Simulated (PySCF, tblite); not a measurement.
# C₂H₆O₃S: bond homolysis

Wanted: bond homolysis for C₂H₆O₃S (`CCS(=O)(=O)O`).

Programs: tblite 0.8.0 and PySCF 2.14.0, with routines of our own; each step states its level. All values are computed. Atoms count from 0.

### 1 The system as given

12 atoms, charge 0, multiplicity 1; geometry from: start built from the parent or by distance geometry.

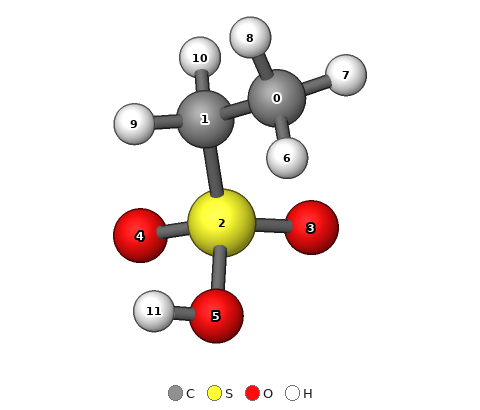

The starting geometry (carbon grey, sulfur yellow, oxygen red, hydrogen white).

### 2 Optimising the geometry with GFN2-xTB

Job settings and geometry (Å):

```
{"job": {"kind": "relax", "xc": "GFN2-xTB", "basis": "xTB"}, "charge": 0, "multiplicity": 1}
C      1.431600    -0.006300    -0.499500
C      0.361000    -0.447200     0.469000
S     -1.092100     0.505700     0.483000
O     -0.907400     1.944200     0.910400
O     -2.080000    -0.132100     1.435300
O     -1.823000     0.442500    -1.064100
H      1.049900     0.123100    -1.540900
H      1.961900     0.918400    -0.161600
H      2.209100    -0.804200    -0.525500
H      0.067500    -1.502400     0.184500
H      0.810100    -0.533500     1.479300
H     -1.986100    -0.509700    -1.222000
```

Run with:

```sh
$ OMP_NUM_THREADS=1 python redox_run.py task.json out
```

The driver reads the jobs from task.json and runs them one after another.

Output:

```text
step      E/eV     max force
  0    -619.06240    7.075
  1    -619.72015    1.785
  2    -619.81079    1.178
  3    -619.89201    1.003
  4    -619.93843    1.038
  5    -619.96621    0.515
  6    -619.97839    0.333
  7    -619.98744    0.454
  8    -620.00134    0.494
  9    -620.01081    0.292
 10    -620.02014    0.268
 11    -620.02954    0.329
 12    -620.03972    0.394
 13    -620.04796    0.263
 14    -620.05465    0.265
 15    -620.06222    0.313
 16    -620.07092    0.415
 17    -620.07805    0.441
 18    -620.08494    0.374
 19    -620.09096    0.219
 20    -620.09513    0.159
 21    -620.09738    0.160
 22    -620.09951    0.106
 23    -620.10084    0.109
 24    -620.10249    0.105
 25    -620.10434    0.157
 26    -620.10541    0.125
 27    -620.10629    0.108
 28    -620.10678    0.084
 29    -620.10755    0.064
 30    -620.10800    0.068
 31    -620.10875    0.089
 32    -620.10937    0.094
 33    -620.11007    0.080
 34    -620.11062    0.063
 35    -620.11114    0.060
 36    -620.11173    0.080
 37    -620.11244    0.075
 38    -620.11316    0.074
 39    -620.11388    0.075
 40    -620.11471    0.087
 41    -620.11560    0.101
 42    -620.11585    0.225
 43    -620.11695    0.075
 44    -620.11734    0.056
 45    -620.11766    0.043
 46    -620.11785    0.042
 47    -620.11803    0.027
 48    -620.11813    0.022
 49    -620.11821    0.029
 50    -620.11830    0.033
 51    -620.11838    0.025
 52    -620.11846    0.025
 53    -620.11851    0.022
 54    -620.11857    0.023
 55    -620.11864    0.024
 56    -620.11872    0.022
 57    -620.11879    0.020
 58    -620.11882    0.017
 59    -620.11885    0.014
 60    -620.11887    0.013
 61    -620.11890    0.011
 62    -620.11892    0.010
 63    -620.11893    0.011
 64    -620.11894    0.010
 65    -620.11897    0.014
 66    -620.11900    0.020
 67    -620.11903    0.021
 68    -620.11906    0.018
 69    -620.11909    0.019
 70    -620.11914    0.018
 71    -620.11920    0.019
 72    -620.11925    0.015
 73    -620.11928    0.015
 74    -620.11930    0.013
 75    -620.11931    0.009
```

Relaxation path: (not every step is listed)

```csv
step,energy from step 0 (eV),largest force (eV/Å)
0,0.0000,7.0747
1,-0.6577,1.7853
2,-0.7484,1.1776
3,-0.8296,1.0032
4,-0.8760,1.0384
5,-0.9038,0.5151
6,-0.9160,0.3327
7,-0.9250,0.4536
8,-0.9389,0.4937
14,-0.9923,0.2648
20,-1.0327,0.1593
26,-1.0430,0.1255
32,-1.0470,0.0943
38,-1.0508,0.0735
44,-1.0549,0.0561
50,-1.0559,0.0331
56,-1.0563,0.0222
62,-1.0565,0.0103
68,-1.0567,0.0178
70,-1.0567,0.0182
71,-1.0568,0.0187
72,-1.0568,0.0151
73,-1.0569,0.0151
74,-1.0569,0.0131
75,-1.0569,0.0094
```

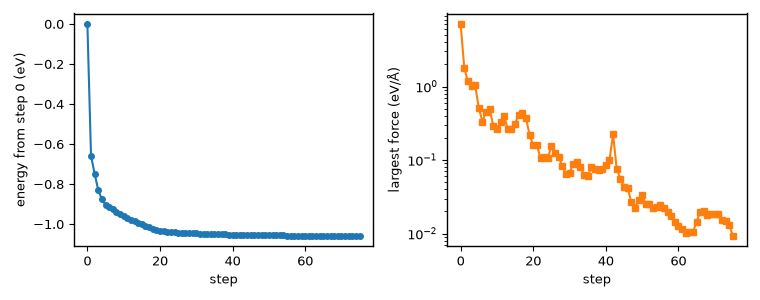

Energy and force, step by step.

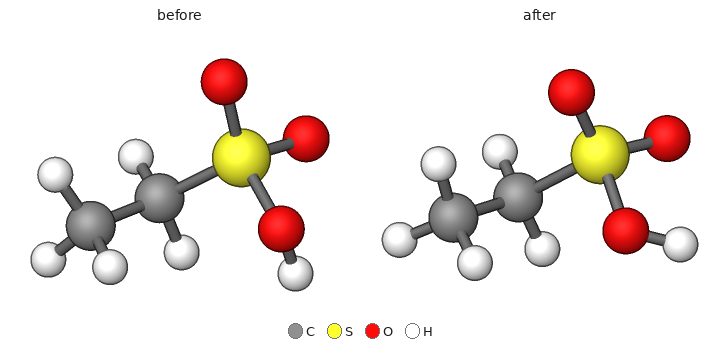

Before and after, at one scale.

Distances of close pairs at the start and the end, largest changes first:

```csv
bond,before (Å),after (Å),change (Å)
S2–O5,1.712,1.621,-0.091
S2–O3,1.512,1.424,-0.088
S2–O4,1.513,1.433,-0.080
C1–S2,1.738,1.801,+0.063
C1–H9,1.132,1.084,-0.047
C0–H7,1.118,1.087,-0.032
C0–H6,1.117,1.087,-0.030
C0–H8,1.114,1.088,-0.026
```

The final coordinates are the input of the step that follows.

### 3 Infrared spectrum with GFN2-xTB

Job settings and geometry (Å):

```
{"job": {"kind": "ir", "xc": "GFN2-xTB", "basis": "xTB"}, "charge": 0, "multiplicity": 1}
C      1.418549     0.009866    -0.466058
C      0.427737    -0.601615     0.491965
S     -1.036620     0.445983     0.473605
O     -0.663582     1.806370     0.671338
O     -2.073869    -0.111376     1.290186
O     -1.516337     0.252791    -1.062537
H      1.013719    -0.000803    -1.474355
H      1.591042     1.044199    -0.180804
H      2.364413    -0.527499    -0.456452
H      0.095397    -1.593584     0.206320
H      0.780467    -0.604705     1.518440
H     -2.398520    -0.120999    -1.063703
```

Output:

```text
mode    cm-1     km/mol
  1      82.9      1.16
  2     156.9     70.90
  3     173.0     10.06
  4     196.0     32.80
  5     282.2      2.71
  6     332.0      8.00
  7     405.2     33.98
  8     433.6     97.42
  9     483.7    133.48
 10     674.2     77.58
 11     741.5    334.87
 12     783.9     90.83
 13     883.4    147.94
 14     945.4      9.20
 15     989.4      8.67
 16    1103.2      1.11
 17    1128.0    342.13
 18    1199.7      2.22
 19    1215.2     40.55
 20    1288.9    536.69
 21    1399.0      6.07
 22    1429.9      4.10
 23    1470.2      6.83
 24    1488.0     11.71
 25    3031.1      7.43
 26    3035.3     15.74
 27    3039.1      6.22
 28    3058.6     14.80
 29    3061.9      8.11
 30    3611.4     65.91
ZPE 228.025  H(298)-E 250.478  G(298)-E 145.693 kJ/mol  S 351.45 J/(mol K)
```

Which atoms move in the most intense modes:

```csv
cm⁻¹,km/mol,atoms
434,97.4,"O4 28 %, O3 24 %, O5 20 %, S2 15 %"
484,133.5,"O3 29 %, O4 22 %, C1 18 %, S2 17 %"
674,77.6,"O5 29 %, C1 25 %, S2 19 %"
742,334.9,"S2 40 %, O5 28 %, C1 15 %"
784,90.8,"H10 26 %, H9 23 %, C1 15 %, H6 10 %"
883,147.9,"H11 77 %, O5 15 %"
1128,342.1,"O4 39 %, O3 28 %, S2 24 %"
1289,536.7,"S2 45 %, O3 31 %, O4 22 %"
```

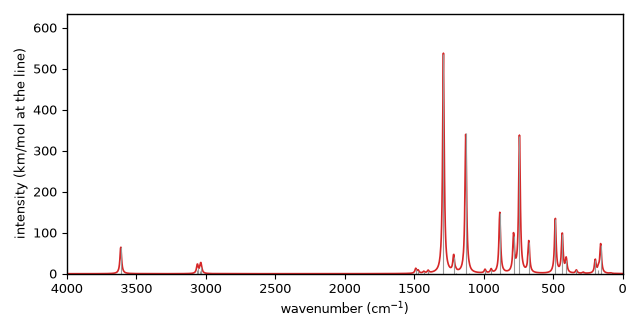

The infrared spectrum from these modes, unscaled. Lines are broadened to a width of 14 cm⁻¹ (Lorentzian).

### 4 Relaxing the molecule at PBE0-D3(BJ)/def2-SVP

The job, as its differences from that of step 3:

```diff
@@ -1,2 +1,2 @@
-{"job": {"kind": "ir", "xc": "GFN2-xTB", "basis": "xTB"}, "charge": 0, "multiplicity": 1}
+{"job": {"xc": "PBE0", "basis": "def2-SVP", "d3": "d3bj", "grid": 1, "kind": "geom"}, "charge": 0, "multiplicity": 1}
 C      1.418549     0.009866    -0.466058
```

Output:

```text
step   0  E = -702.80562095  max force = 0.029128
step   1  E = -702.80963553  max force = 0.006006
step   2  E = -702.80993066  max force = 0.001387
step   3  E = -702.80995991  max force = 0.000622
step   4  E = -702.80997580  max force = 0.001406
step   5  E = -702.80990512  max force = 0.002216
step   6  E = -702.80997964  max force = 0.000888
step   7  E = -702.80998472  max force = 0.000394
optimisation converged
```

Wall time 1.8 min (1 thread of Intel Xeon at 2.50GHz, shared host).

The steps of the relaxation: (the energy doesn't fall at every step)

| step | energy from step 0 (eV) | largest force component (eV/Å) |
| --- | --- | --- |
| 0 | 0.0000 | 1.4978 |
| 1 | -0.1092 | 0.3088 |
| 2 | -0.1173 | 0.0713 |
| 3 | -0.1181 | 0.0320 |
| 4 | -0.1185 | 0.0723 |
| 5 | -0.1166 | 0.1140 |
| 6 | -0.1186 | 0.0457 |
| 7 | -0.1187 | 0.0203 |

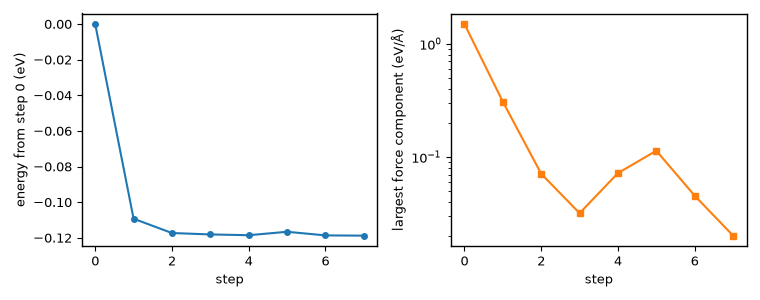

Energy and force, step by step.

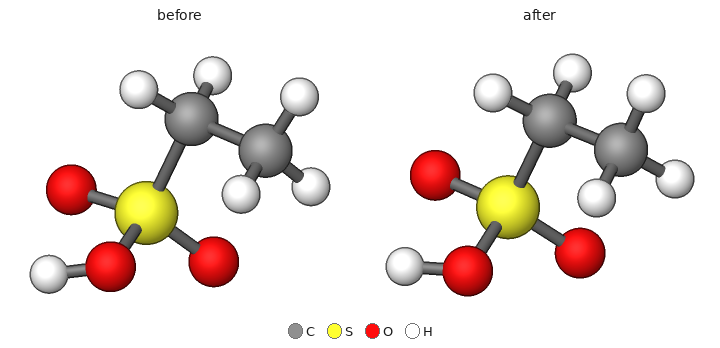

The geometry before (left) and after (right).

Distances of close pairs at the start and the end, largest changes first:

```
  bond  before (Å)  after (Å)  change (Å)
 S2–O3       1.424      1.445      +0.021
 S2–O4       1.433      1.453      +0.020
C1–H10       1.085      1.101      +0.016
 C1–S2       1.801      1.785      -0.016
 C1–H9       1.084      1.100      +0.015
 C0–H6       1.087      1.099      +0.012
 C0–H7       1.087      1.099      +0.012
 C0–H8       1.088      1.099      +0.011
```

The next job starts from the end point, and lists it.

| at the end point | value |
| --- | --- |
| point group (found at 0.08 Å tolerance) | C1 |
| rotational constants (GHz, main isotopes) | 4.515, 2.428, 2.426 |
| dipole moment (D) | 3.86 |

### 5 Single point (C₂H₆O₃S): wB97X-D3(BJ)/def2-TZVP

Geometry: PBE0-D3(BJ)/def2-SVP.

Job settings and geometry (Å):

```
{"job": {"kind": "sp", "xc": "wB97X", "basis": "def2-TZVP", "d3": "d3bj", "grid": 2}, "charge": 0, "multiplicity": 1}
C      1.407248    -0.044182    -0.608156
C      0.410875    -0.570654     0.401099
S     -1.007048     0.495088     0.600958
O     -0.547019     1.850060     0.805038
O     -1.959529    -0.140121     1.496364
O     -1.654453     0.435333    -0.893571
H      0.957019     0.019529    -1.608743
H      1.754598     0.957259    -0.319444
H      2.276018    -0.715665    -0.660341
H      0.001777    -1.558376     0.143288
H      0.828529    -0.632281     1.418109
H     -2.461788    -0.096936    -0.827180
```

Output:

```text
coarse grid: 10776 points
cycle   1  E = -703.6428576719  dE =  1.563e+00  |g| = 1.214e+00  |ddm| = 2.851e+00
cycle   2  E = -703.4994406799  dE =  1.434e-01  |g| = 1.597e+00  |ddm| = 1.543e+00
cycle   3  E = -703.9130470979  dE = -4.136e-01  |g| = 1.003e-01  |ddm| = 8.562e-01
cycle   4  E = -703.9142936335  dE = -1.247e-03  |g| = 6.097e-02  |ddm| = 9.002e-02
cycle   5  E = -703.9149148094  dE = -6.212e-04  |g| = 9.862e-03  |ddm| = 3.668e-02
cycle   6  E = -703.9149353894  dE = -2.058e-05  |g| = 2.731e-03  |ddm| = 1.033e-02
cycle   7  E = -703.9149372055  dE = -1.816e-06  |g| = 8.956e-04  |ddm| = 2.923e-03
final grid: 100024 points
cycle   8  E = -703.9205731688  dE = -4.536e-05  |g| = 5.612e-03  |ddm| = 2.569e-02
cycle   9  E = -703.9205735117  dE = -3.429e-07  |g| = 5.442e-03  |ddm| = 5.905e-03
cycle  10  E = -703.9205783945  dE = -4.883e-06  |g| = 7.773e-04  |ddm| = 3.085e-03
cycle  11  E = -703.9205784892  dE = -9.473e-08  |g| = 2.735e-04  |ddm| = 6.351e-04
cycle  12  E = -703.9205785041  dE = -1.482e-08  |g| = 8.581e-05  |ddm| = 2.245e-04
cycle  13  E = -703.9205785055  dE = -1.441e-09  |g| = 2.493e-05  |ddm| = 6.485e-05
converged SCF energy = -703.9205785055
```

It took 37 s on 1 thread of Intel Xeon at 2.50GHz, shared host; peak memory 0.73 GiB.

### 6 Optimising the geometry with GFN2-xTB

This step treats CH₃O₃S radical, labelled `[CH2]S(=O)(=O)O` (the label fixes atoms and charge, not where charge and spin sit).

Job settings and geometry (Å):

```
{"job": {"kind": "relax", "xc": "GFN2-xTB", "basis": "xTB"}, "charge": 0, "multiplicity": 2}
C      0.427100    -0.576800     0.395800
S     -1.017800     0.503700     0.577900
O     -0.529600     1.842400     0.808200
O     -1.962000    -0.125500     1.475800
O     -1.657700     0.431500    -0.882200
H     -0.009200    -1.560100     0.134500
H      0.829000    -0.626500     1.407100
H     -2.450300    -0.087900    -0.822200
```

Output:

```text
step      E/eV     max force
  0    -516.88281    2.798
  1    -517.02284    1.864
  2    -517.13892    0.895
  3    -517.17548    0.632
  4    -517.19940    0.358
  5    -517.20766    0.289
  6    -517.21189    0.249
  7    -517.21565    0.220
  8    -517.22052    0.258
  9    -517.22606    0.245
 10    -517.23070    0.203
 11    -517.23413    0.217
 12    -517.23737    0.228
 13    -517.24102    0.213
 14    -517.24375    0.146
 15    -517.24534    0.141
 16    -517.24666    0.116
 17    -517.24803    0.134
 18    -517.24925    0.104
 19    -517.25001    0.067
 20    -517.25043    0.059
 21    -517.25080    0.070
 22    -517.25122    0.074
 23    -517.25155    0.052
 24    -517.25173    0.040
 25    -517.25185    0.041
 26    -517.25203    0.044
 27    -517.25239    0.075
 28    -517.25300    0.097
 29    -517.25378    0.088
 30    -517.25446    0.067
 31    -517.25491    0.074
 32    -517.25533    0.071
 33    -517.25601    0.085
 34    -517.25695    0.114
 35    -517.25807    0.113
 36    -517.25933    0.121
 37    -517.26070    0.254
 38    -517.26227    0.139
 39    -517.26334    0.187
 40    -517.26504    0.242
 41    -517.26596    0.054
 42    -517.26648    0.062
 43    -517.26732    0.183
 44    -517.26805    0.076
 45    -517.26906    0.065
 46    -517.26984    0.162
 47    -517.27037    0.092
 48    -517.27062    0.038
 49    -517.27053    0.145
 50    -517.27106    0.025
 51    -517.27118    0.024
 52    -517.27130    0.034
 53    -517.27135    0.032
 54    -517.27156    0.044
 55    -517.27189    0.059
 56    -517.27216    0.106
 57    -517.27257    0.104
 58    -517.27279    0.052
 59    -517.27292    0.052
 60    -517.27308    0.032
 61    -517.27376    0.056
 62    -517.27441    0.072
 63    -517.27519    0.089
 64    -517.27585    0.087
 65    -517.27601    0.118
 66    -517.27616    0.114
 67    -517.27634    0.049
 68    -517.27649    0.036
 69    -517.27683    0.054
 70    -517.27691    0.038
 71    -517.27694    0.026
 72    -517.27696    0.023
 73    -517.27700    0.020
 74    -517.27702    0.018
 75    -517.27704    0.009
```

Step by step: (not every step is listed)

```
step  energy from step 0 (eV)  largest force (eV/Å)
   0                   0.0000                2.7976
   1                  -0.1400                1.8637
   2                  -0.2561                0.8953
   3                  -0.2927                0.6318
   4                  -0.3166                0.3579
   5                  -0.3249                0.2895
   6                  -0.3291                0.2494
   7                  -0.3328                0.2202
   8                  -0.3377                0.2583
  14                  -0.3609                0.1458
  20                  -0.3676                0.0586
  26                  -0.3692                0.0443
  32                  -0.3725                0.0713
  38                  -0.3795                0.1385
  44                  -0.3852                0.0762
  50                  -0.3883                0.0245
  56                  -0.3894                0.1061
  62                  -0.3916                0.0720
  68                  -0.3937                0.0357
  70                  -0.3941                0.0383
  71                  -0.3941                0.0262
  72                  -0.3942                0.0230
  73                  -0.3942                0.0201
  74                  -0.3942                0.0178
  75                  -0.3942                0.0085
```

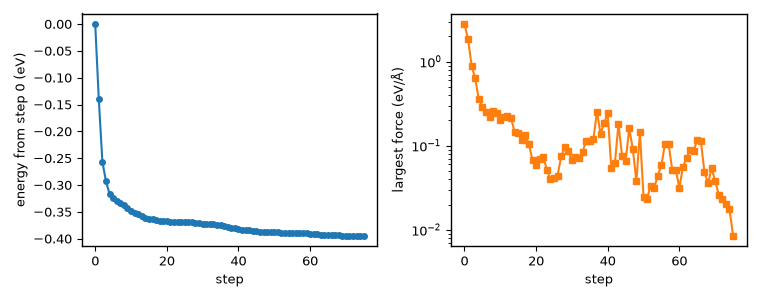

Energy and largest force along the relaxation.

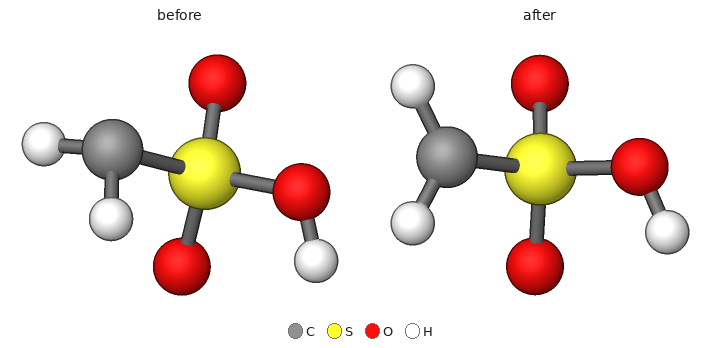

The geometry before (left) and after (right).

Distances of close pairs at the start and the end, largest changes first:

```csv
bond,before (Å),after (Å),change (Å)
C0–S1,1.813,1.744,-0.069
C0–H5,1.107,1.071,-0.037
S1–O2,1.443,1.424,-0.020
C0–H6,1.089,1.070,-0.019
S1–O4,1.596,1.615,+0.019
S1–O3,1.447,1.434,-0.013
O4–H7,0.950,0.958,+0.009
```

The end geometry stands in the next job.

### 7 Infrared spectrum with GFN2-xTB

Job settings and geometry (Å):

```
{"job": {"kind": "ir", "xc": "GFN2-xTB", "basis": "xTB"}, "charge": 0, "multiplicity": 2}
C      0.214197    -0.716699     0.568093
S     -1.095582     0.432238     0.647839
O     -0.574868     1.688956     1.068515
O     -2.192052    -0.168373     1.349453
O     -1.547109     0.553642    -0.897960
H     -0.007818    -1.746586     0.757896
H      1.215422    -0.342696     0.618810
H     -2.382731     0.100456    -1.017671
```

Output:

```text
mode    cm-1     km/mol
  1      69.5      1.89
  2     187.1     32.74
  3     225.7     79.52
  4     301.2     10.18
  5     381.4     18.89
  6     422.4     57.47
  7     481.8    164.85
  8     515.5    124.83
  9     704.7    166.11
 10     770.5    202.49
 11     775.2     26.47
 12     856.5    222.64
 13    1110.3    257.70
 14    1258.8     16.00
 15    1278.8    447.86
 16    3130.8      2.17
 17    3212.9      0.13
 18    3603.1     61.94
ZPE 115.356  H(298)-E 135.196  G(298)-E 35.717 kJ/mol  S 333.66 J/(mol K)
```

Which atoms move in the most intense modes:

```
cm⁻¹  km/mol                               atoms
 226    79.5  H7 43 %, C0 13 %, H6 12 %, O4 11 %
 482   164.8  O3 26 %, O2 26 %, S1 20 %, C0 18 %
 516   124.8  C0 34 %, H6 21 %, H5 20 %, O4 14 %
 705   166.1  O4 39 %, S1 21 %, C0 15 %, H7 10 %
 770   202.5                    S1 41 %, C0 36 %
 856   222.6                    H7 70 %, O4 22 %
1110   257.7           O3 43 %, O2 31 %, S1 24 %
1279   447.9           S1 44 %, O2 34 %, O3 20 %
```

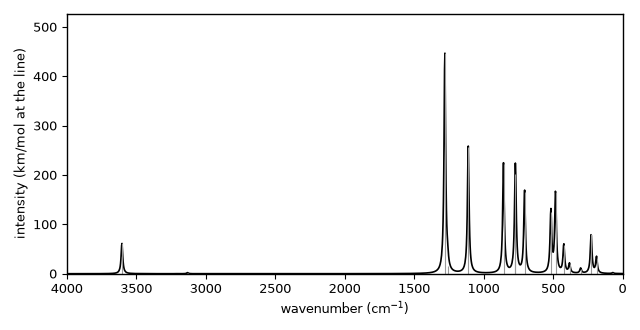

The infrared spectrum from these modes, unscaled. Lines are broadened to a width of 14 cm⁻¹ (Lorentzian).

### 8 Relaxing the molecule at PBE0-D3(BJ)/def2-SVP

This step treats CH₃O₃S radical, labelled `[CH2]S(=O)(=O)O` (the label fixes atoms and charge, not where charge and spin sit).

The job, as its differences from that of step 7:

```diff
@@ -1,2 +1,2 @@
-{"job": {"kind": "ir", "xc": "GFN2-xTB", "basis": "xTB"}, "charge": 0, "multiplicity": 2}
+{"job": {"xc": "PBE0", "basis": "def2-SVP", "d3": "d3bj", "grid": 1, "kind": "geom"}, "charge": 0, "multiplicity": 2}
 C      0.214197    -0.716699     0.568093
```

Output:

```text
step   0  E = -662.88742994  max force = 0.024732
step   1  E = -662.89046816  max force = 0.005450
step   2  E = -662.89065882  max force = 0.002259
step   3  E = -662.89076085  max force = 0.001621
step   4  E = -662.89082393  max force = 0.000832
step   5  E = -662.89083621  max force = 0.000285
optimisation converged
```

It took 62 s on 1 thread of Intel Xeon at 2.50GHz, shared host.

Along the way:

```
step  energy from step 0 (eV)  largest force component (eV/Å)
   0                   0.0000                          1.2718
   1                  -0.0827                          0.2803
   2                  -0.0879                          0.1162
   3                  -0.0906                          0.0834
   4                  -0.0924                          0.0428
   5                  -0.0927                          0.0147
```

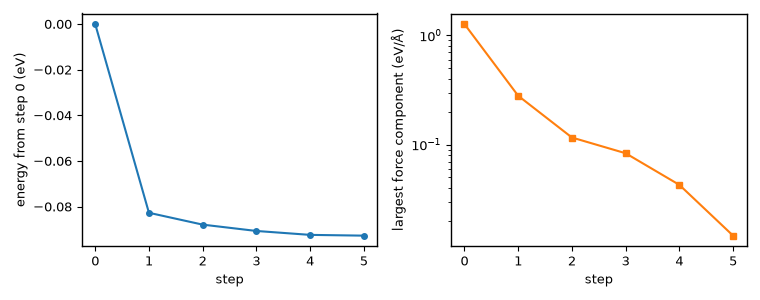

Energy and force, step by step.

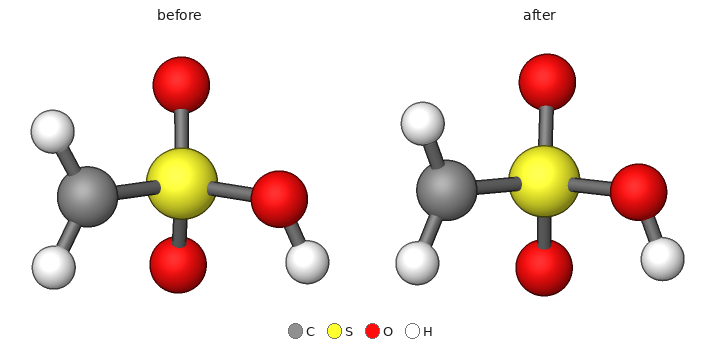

Before and after, at one scale.

Distances of close pairs at the start and the end, largest changes first:

```csv
bond,before (Å),after (Å),change (Å)
C0–H6,1.070,1.091,+0.021
C0–H5,1.071,1.091,+0.021
S1–O2,1.424,1.442,+0.018
S1–O3,1.434,1.451,+0.017
O4–H7,0.958,0.970,+0.012
S1–O4,1.615,1.627,+0.012
C0–S1,1.744,1.734,-0.010
```

Final coordinates:

```xyz
8
charge 0, multiplicity 2
C     0.2069   -0.6728    0.6803
S    -1.1320    0.4288    0.6909
O    -0.6534    1.7260    1.0998
O    -2.2678   -0.2275    1.3109
O    -1.4751    0.5519   -0.8943
H    -0.0038   -1.7418    0.7376
H     1.2073   -0.2665    0.5252
H    -2.2493   -0.0072   -1.0643
```

```csv
at the end point,value
point group (found at 0.08 Å tolerance),C1
"rotational constants (GHz, main isotopes)","4.870, 4.745, 4.571"
dipole moment (D),3.81
⟨S²⟩,0.755
```

(Continued in part 2 of 4.)
